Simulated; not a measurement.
# Layer-resolved density of states of Br/Au(110)

The density of states of Br/Au(110), projected onto the atoms of each layer (PBE, 4 × 5 k-points in the plane). Symbols along the top name the layers, the dashed line is the Fermi level. The brightest or darkest 1 % of values share one colour.

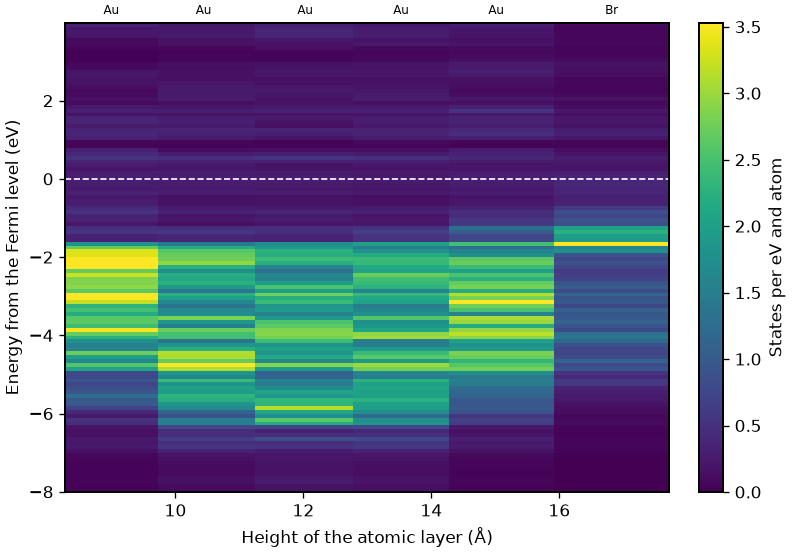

The filled Br states in this window gather around −1.6 eV: 42 % of them lie within 0.75 eV of it. Within 1 eV of the Fermi level the Br layer at 16.8 Å has the most states, 0.33 per eV and atom, and the Au layer at 13.5 Å the fewest, 0.21. There is one Br atom to 23.5 Å² of surface. Br sits on the upper face alone. The lower face is bare. Spin–orbit coupling is left out.

Values given without a source come from calculations.

Run time: 8.1 min on 4 threads of Arm Neoverse V1, shared host (relaxation of atoms and DOS, PBE, Au10Br, 22 atoms, k-mesh 4×5×1, cutoff 420 eV).
